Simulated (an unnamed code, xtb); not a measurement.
## Loss of CH4: C3H9N → C2H5N + CH4

Species: C3H9N (trimethylamine) `CN(C)C`, singlet; C2H5N (N-methylmethanimine) `C=NC`, singlet; CH4 (methane) `C`, singlet. 

Shapes, held fixed at every level: PBE0-D4/def2-TZVP. Programs: unnamed code, xtb 6.7.1, xtb 6.7.1 later snapshot. The zero-point and thermal change to 298 K, harmonic and unscaled (PBE0-D4/def2-TZVP), is -13.4 kJ/mol.

```csv
level,kind,ΔH(298 K) (kJ/mol),less CCSD(T)/CBS estimate,core time (sum over the molecules)
GFN0-xTB,semi-empirical,+67.6,+35.0,–
HF/def2-TZVPP,Hartree–Fock,+8.9,-23.7,–
SPW92/def2-TZVPP,LDA,+79.0,+46.4,7.6 s
r2SCAN-D4/def2-TZVPP,meta-GGA,+35.0,+2.4,23 s
wB97X-V/def2-TZVPP,range-separated hybrid,+42.5,+9.9,35 s
CCSD/def2-SVP,coupled cluster or CI,+34.7,+2.1,–
CCSD(T)/def2-TZVPP,coupled cluster or CI,+29.6,-3.0,7 min
CCSD(T)/CBS estimate,coupled cluster or CI,+32.6,0.0,9.1 min
```

The highest level, CCSD(T)/CBS estimate, gives ΔH(298 K) = +32.6 kJ/mol; the levels span +8.9 to +79.0. The column of differences is taken from that level and isn't an error. No measured value is set beside it here. The CBS estimate extrapolates MP2 from def2-TZVPP and def2-QZVPP and adds CCSD(T) − MP2 in the triple-zeta set, cores frozen. Core time is wall time times threads, on shared x86 and Arm servers, and rough.

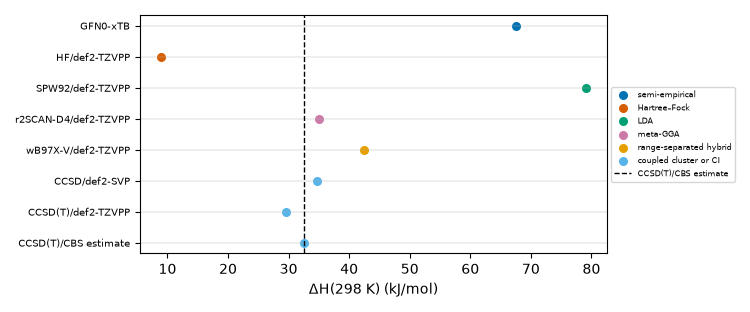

The values of the table, level by level.

Hardware: 1 to 4 threads of various AMD EPYC, Arm Neoverse and Intel Xeon processors (where recorded). Some hosts were shared with other jobs. The unnamed code was a development build.
